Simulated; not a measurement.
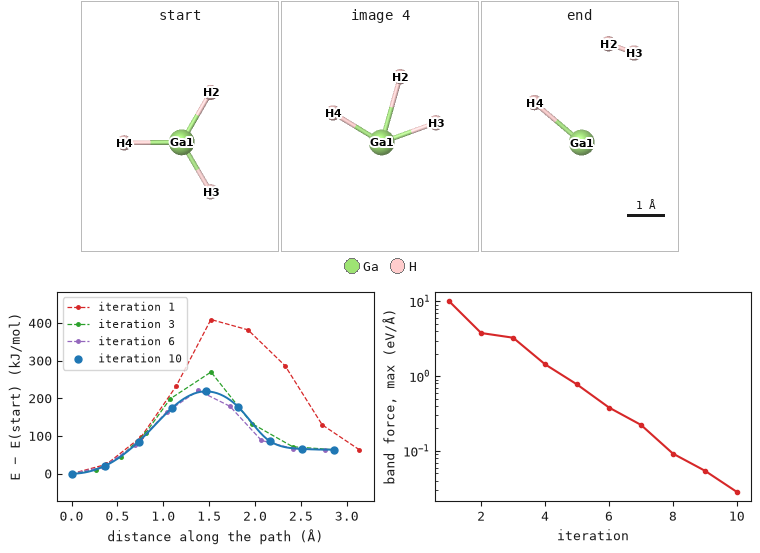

A nudged-elastic-band calculation for GaH3. Images are numbered from 0 (start) to 8 (end). The plot follows the band through its iterations. A ball-and-stick model, seen face on.

Theory: RKS revPBE-D4/def2-mTZVP.

Input file:
```yaml
crystal:
  periodic: [false, false, false]
  atoms:
    - { symbol: Ga, position_ang: [0.394469, 0.0, 0.227771] }
    - { symbol: H, position_ang: [0.394997, 0.0, 1.812907] }
    - { symbol: H, position_ang: [1.76754, 0.0, -0.564276] }
    - { symbol: H, position_ang: [-0.978405, 0.0, -0.564902] }
basis:
  gaussian: { orbitals: def2-mTZVP }
hamiltonian:
  xc: revpbe
  dispersion: d4
neb:
  order_check: false
  images: 7
  f_tol: 0.05
  max_iterations: 60
  final_atoms:
    - { symbol: Ga, position_ang: [-0.0591232, 1.41e-06, -1.29658505] }
    - { symbol: H, position_ang: [1.07759921, -4.7e-07, 1.28558503] }
    - { symbol: H, position_ang: [1.7366596, -4.7e-07, 0.92173406] }
    - { symbol: H, position_ang: [-1.17653461, -4.7e-07, 0.00076596] }
  initial_path:
    images:
      - { positions_ang: [[0.394469, 0.0, 0.227771], [0.394997, 0.0, 1.812907], [1.76754, 0.0, -0.564276], [-0.978405, 0.0, -0.564902]] }
      - { positions_ang: [[0.29585205, 0.0, 0.17082783], [0.60039669, 0.0, 1.68108112], [1.75605487, 0.0, -0.32048059], [-1.07370261, 0.0, -0.61992836]] }
      - { positions_ang: [[0.19723511, 0.0, 0.11388466], [0.80579638, 0.0, 1.54925524], [1.74456974, 0.0, -0.07668519], [-1.16900023, 0.0, -0.67495472]] }
      - { positions_ang: [[0.09861816, 0.0, 0.0569415], [1.01119608, 0.0, 1.41742936], [1.73308461, 0.0, 0.16711022], [-1.26429784, 0.0, -0.72998108]] }
      - { positions_ang: [[1.22e-06, 0.0, -1.67e-06], [1.21659577, 0.0, 1.28560348], [1.72159947, 0.0, 0.41090562], [-1.35959546, 0.0, -0.78500744]] }
      - { positions_ang: [[-0.01477989, 3.5e-07, -0.32414752], [1.18184663, -1.2e-07, 1.28559887], [1.72536451, -1.2e-07, 0.53861273], [-1.31383024, -1.2e-07, -0.58856409]] }
      - { positions_ang: [[-0.02956099, 7.1e-07, -0.64829336], [1.14709749, -2.4e-07, 1.28559426], [1.72912954, -2.4e-07, 0.66631984], [-1.26806503, -2.4e-07, -0.39212074]] }
      - { positions_ang: [[-0.0443421, 1.06e-06, -0.97243921], [1.11234835, -3.5e-07, 1.28558964], [1.73289457, -3.5e-07, 0.79402695], [-1.22229982, -3.5e-07, -0.19567739]] }
      - { positions_ang: [[-0.0591232, 1.41e-06, -1.29658505], [1.07759921, -4.7e-07, 1.28558503], [1.7366596, -4.7e-07, 0.92173406], [-1.17653461, -4.7e-07, 0.00076596]] }
```

Run as
```bash
dft run input.yaml --threads 1 --pin off --max-ram 2048MiB --backend cpu --events-out ev --progress --plain --runs-dir out
```

### Judge this run.

The result is final at these settings. The band converged in 10 iterations. The largest component of the band force went from 10 to 0.028 eV/Å. The climbing image converged on the top of the path. Its vibrational analysis gives one imaginary mode (938i cm⁻¹), as a transition state must have. The first iteration put the highest image at 409.5 kJ/mol. The energy climbs by 218.6 kJ/mol to image 4 and then falls by 154.8 kJ/mol, so the end point sits at +63.8 kJ/mol.

Wall-clock times: revPBE-D4/def2-mTZVP vibrational analysis, 8.1 s; revPBE-D4/def2-mTZVP path search (4 atoms), 53 s. They ran on one thread of Arm Neoverse V1. The times give a sense of scale, and aren't a controlled comparison. The hosts were shared, so the times are rough. The program was a development build.
